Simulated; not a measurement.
# C$_{2}$H$_{10}$BrNSi$_{2}$: what the fields show

Input

```
crystal:
  periodic: [false, false, false]
  atoms:
    - {symbol: C, position_ang: [-1.304710, 1.020076, -0.264487]}
    - {symbol: C, position_ang: [-1.055234, 0.369885, 1.102270]}
    - {symbol: Br, position_ang: [1.232191, -1.370176, -2.332205]}
    - {symbol: N, position_ang: [2.054968, 0.287554, 0.853944]}
    - {symbol: Si, position_ang: [0.586579, -0.583896, 1.224775]}
    - {symbol: Si, position_ang: [0.610360, -2.327332, -0.364458]}
    - {symbol: H, position_ang: [-1.358345, 0.265264, -1.076453]}
    - {symbol: H, position_ang: [-0.482545, 1.715581, -0.533060]}
    - {symbol: H, position_ang: [-2.251039, 1.598860, -0.284241]}
    - {symbol: H, position_ang: [-1.873238, -0.337646, 1.366717]}
    - {symbol: H, position_ang: [-1.052893, 1.137339, 1.909088]}
    - {symbol: H, position_ang: [0.700416, -1.151764, 2.618273]}
    - {symbol: H, position_ang: [2.339872, 1.087756, 1.424489]}
    - {symbol: H, position_ang: [2.263871, 0.451950, -0.135465]}
    - {symbol: H, position_ang: [-0.729553, -2.973136, -0.602540]}
    - {symbol: H, position_ang: [1.610290, -3.414755, -0.080398]}
basis:
  gaussian:
    orbitals: def2-SVPD
hamiltonian:
  xc: {name: PBE0}
output: {forces: true, orbitals: {seedname: orbitals}}
```

Launched as:

```sh
dft run input.yaml --threads 4 --pin off --max-ram 7830MiB --events-out events.jsonl --progress --plain --runs-dir runs
```

Geometry: PBE-D3(BJ)/def2-SVP.

All numbers below come from an electronic-structure code, isolated molecule in a Gaussian basis; Kohn-Sham density functional theory, functional PBE0.

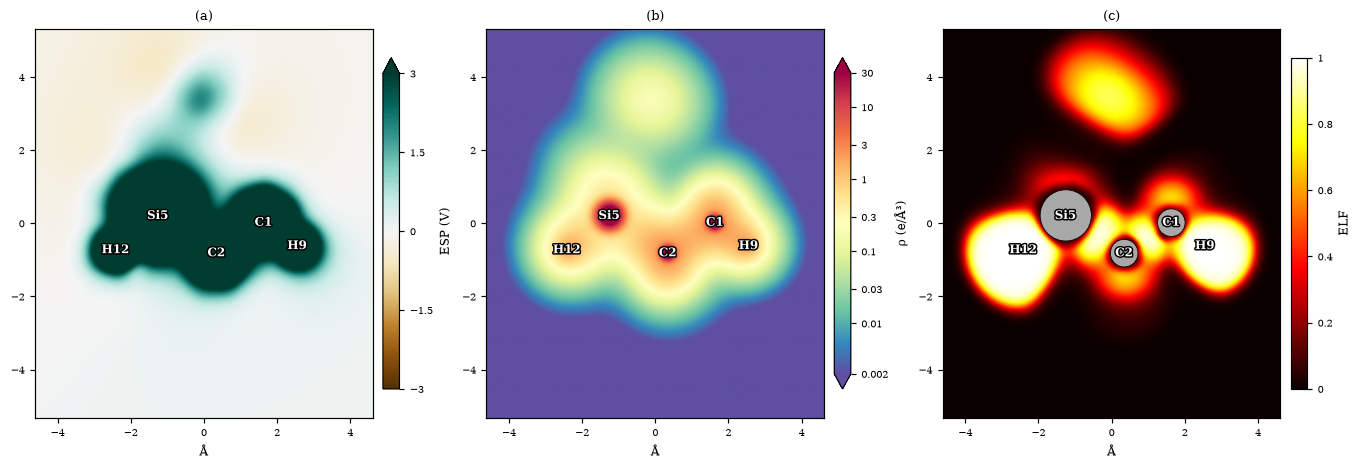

Figure 1. (a) electrostatic potential; (b) total electron density; (c) ELF on the plane of atoms C2, C1 and H9. Grey discs cover the atomic cores in the ELF map.

Read the bonding off the picture.

Answer.
- The plane passes through C, Si and H nuclei.
- C–C (1.53 Å): ρ is about 1.6 e/Å³ halfway; the ELF peaks at about 0.95 between the atoms, as expected for a covalent bond.
- C–Si (1.90 Å): the density is about 0.93 e/Å³ at the midpoint; the ELF peaks at about 0.95 between the atoms: a shared electron pair.
- C–H (1.11 Å): ρ at the midpoint is about 1.9 e/Å³; the ELF climbs to about 1 towards the hydrogen, as it does in any bond to H; a covalent bond by its length.
- The ELF also peaks beside Br3, away from the bonds: lone-pair regions.
- In this plane, outside the dense part of the molecule, the potential is most negative (−0.5 V) near Br3, which lies off the plane.

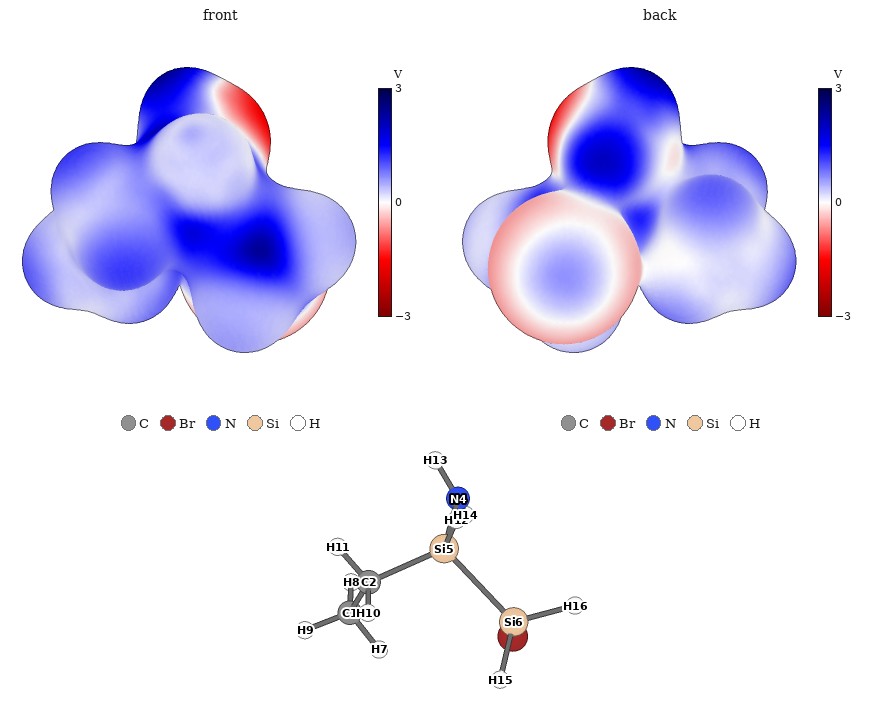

Figure 2. The molecular electrostatic potential painted on the density surface at 0.004 e/bohr³, seen from the front and from behind; the colour scale runs from red (negative) to blue (positive). The bare structure is drawn below in the same view.

Which sites attract a positive test charge, and which a negative one?

Answer. A positive charge is drawn to the negative regions and a negative charge to the positive ones. The most negative region (about −1.4 V, or −32 kcal/mol for a unit charge) lies over N4, the most positive (about +2.3 V, or +53 kcal/mol for a unit charge) over Si6 and H13. Br3 shows a σ-hole: about +0.6 V, or +14 kcal/mol for a unit charge at the tip opposite its bond, against about −0.3 V on its flanks. N4 is a likely acceptor of a hydrogen bond.

How polar is the molecule by this calculation?

Answer. Its dipole moment is 2.14 D.

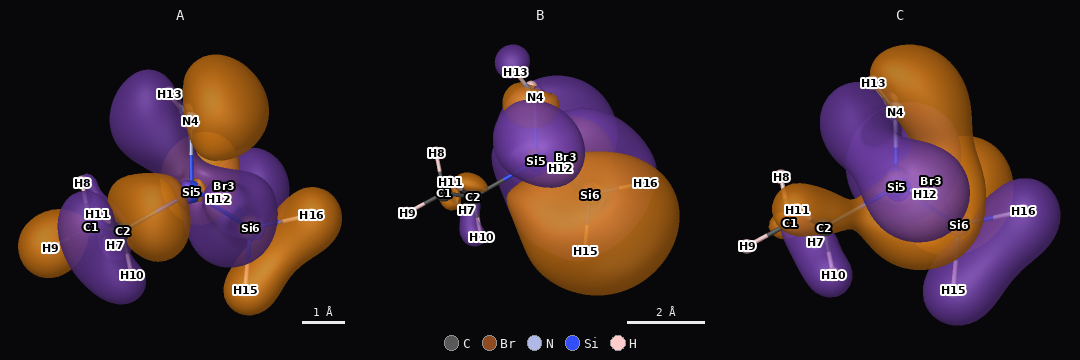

Figure 3. Three frontier orbitals at ±0.05 Å⁻³ᐟ² (orange and purple are the two phases), in no order.

Which picture is the HOMO−1, the HOMO and the LUMO?

Answer. C is the HOMO−1 (−7.87 eV). Its weight (Hirshfeld) is mainly on Br3 (about 35 %), N4 (about 20 %), Si5 (about 15 %), Si6 (about 15 %) and H12 (about 5 %). A is the HOMO (−7.24 eV). Its weight (Hirshfeld) is mainly on N4 (about 35 %), C2 (about 15 %), Si5 (about 15 %), Br3 (about 10 %) and Si6 (about 10 %). B is the LUMO (−0.88 eV). It lies mainly on Si6 (about 40 %), Br3 (about 25 %) and Si5 (about 15 %).

What is the HOMO–LUMO gap?

Answer. 6.36 eV between the orbital energies.

Time and hardware: the run behind this (16 atoms in its input) needed 8.1 s (wall time) on 4 threads of Arm Neoverse V1. The host was shared with other jobs. The program was a development build.
